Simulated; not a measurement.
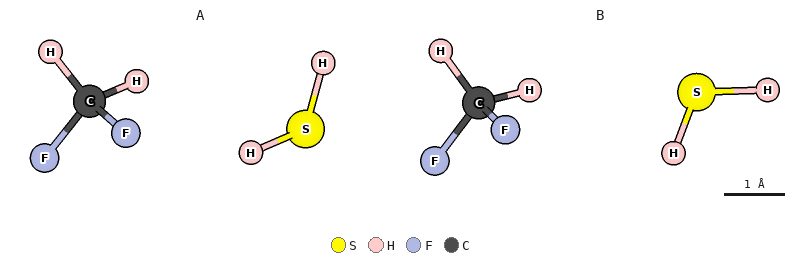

Two geometries of CH$_{4}$F$_{2}$S (coarse preliminary run), drawn at one scale. One is the start of a relaxation, the other its converged end. A ball-and-stick model, seen at a tilt.

Theory: RKS PBE-D4/def2-SVP. Settings: force threshold 0.03 eV/Å; at most 250 steps.

> Which of the two is the end point?

Structure A is the relaxed one. The atom that moves furthest after the best rigid fit is an H atom (0.87 Å). Largest moves by element: H 0.87 Å, S 0.65 Å, F 0.36 Å, C 0.19 Å. Near-neighbour distances that change, for instance: H–S 1.326 → 1.362 Å, C–F 1.347 → 1.373 Å, C–H 1.098 → 1.114 Å. Over 10 accepted moves (11 points after the start) the energy falls by 3.65 kcal/mol. Largest force component: 1.1 eV/Å at the start, 0.012 eV/Å at the end. The line search rejected the trial step at point 8 of the run, counted from 0.

Limits of the set-up: the start holds two separate molecules, 2.8 Å apart at their closest, whose relative position is a soft coordinate.

Run time: the run behind this (8 atoms in its input) took 9 s of wall time on 4 threads of Arm Neoverse V1. Launch command: `dft run in.yaml --threads 4 --pin off --events-out ev --progress --plain --max-ram 9574MiB`. The host was shared with other jobs. The program was a development build.
